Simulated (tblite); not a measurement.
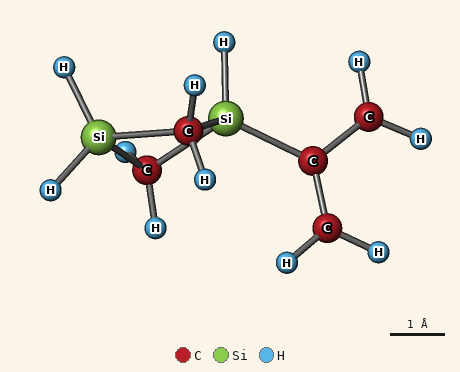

This is the input geometry for a relaxation of C₅H₁₁Si₂ (multiplicity 2). Style: ball-and-stick. Shown at a tilt.

Computed with tblite 0.8.0, GFN2-xTB geometry optimisation, gas phase.

```xyz
18

C     2.7604   -0.3149    0.8002
C     1.6404    0.0064   -0.0826
C     1.8873    0.4229   -1.3224
Si   -0.0580   -0.2033    0.6112
C    -1.2061    1.2847    0.3772
Si   -2.5828   -0.0030    0.1103
C    -1.2393   -1.2099   -0.4875
H     3.7807   -0.2029    0.4575
H     2.6038   -0.6606    1.8198
H     1.0722    0.6726   -2.0124
H     2.8847    0.5422   -1.7128
H    -0.0527   -0.6945    2.0284
H    -1.3308    1.9322    1.2519
H    -0.9802    1.8752   -0.5250
H    -3.2225   -0.4185    1.3851
H    -3.5549    0.3722   -0.9282
H    -1.3832   -2.2496   -0.1837
H    -1.0279   -1.1447   -1.5520
```

Q: Where does the relaxation end?

A: The largest move after the best rigid fit is that of H15, 1.43 Å. Largest moves by element: H 1.43 Å, Si 0.55 Å, C 0.39 Å. Among the contacts that change: C1–C2 1.462 → 1.376 Å, C2–Si4 1.847 → 1.895 Å, C2–C3 1.331 → 1.378 Å, Si4–H12 1.500 → 1.469 Å. Bond angles that change, for instance: Si4–C7–Si6 85.5° → 92.0°, Si4–C5–Si6 85.7° → 92.0°, C3–C2–Si4 123.8° → 118.5°. The energy falls by 0.442 eV in 86 geometry steps. Cost: 0.72 s on 1 thread of Arm Neoverse V1 (shared host).

Step by step:

```tsv
step	E − E(0), eV
0	0.0000
1	-0.2033
2	-0.2420
3	-0.2726
4	-0.2884
5	-0.3082
6	-0.3145
7	-0.3197
8	-0.3241
9	-0.3283
10	-0.3318
14	-0.3468
18	-0.3522
22	-0.3605
26	-0.3684
30	-0.3768
34	-0.3844
38	-0.3894
42	-0.3957
46	-0.4007
50	-0.4071
54	-0.4145
58	-0.4262
62	-0.4356
66	-0.4395
70	-0.4408
74	-0.4411
78	-0.4414
82	-0.4418
86	-0.4419
```

The structure at the end:

```xyz
18

C     2.8434   -0.2267    0.5470
C     1.6325   -0.0003   -0.0657
C     1.5623    0.4451   -1.3675
Si    0.0152   -0.2985    0.8757
C    -1.2130    1.1735    0.7388
Si   -2.3998    0.1666   -0.3811
C    -1.2498   -1.3456   -0.1220
H     3.7753   -0.0655    0.0293
H     2.9020   -0.5731    1.5624
H     0.6168    0.6218   -1.8483
H     2.4524    0.6308   -1.9471
H     0.2975   -0.7691    2.2383
H    -1.6514    1.4637    1.6898
H    -0.8096    2.0802    0.2957
H    -3.7616    0.0075    0.1340
H    -2.4505    0.6413   -1.7671
H    -1.7044   -2.1462    0.4548
H    -0.8662   -1.7990   -1.0321
```

After the run, drawn alike:

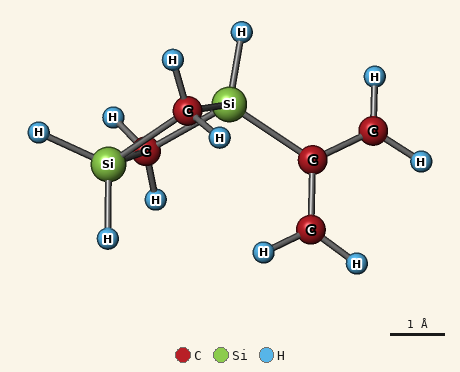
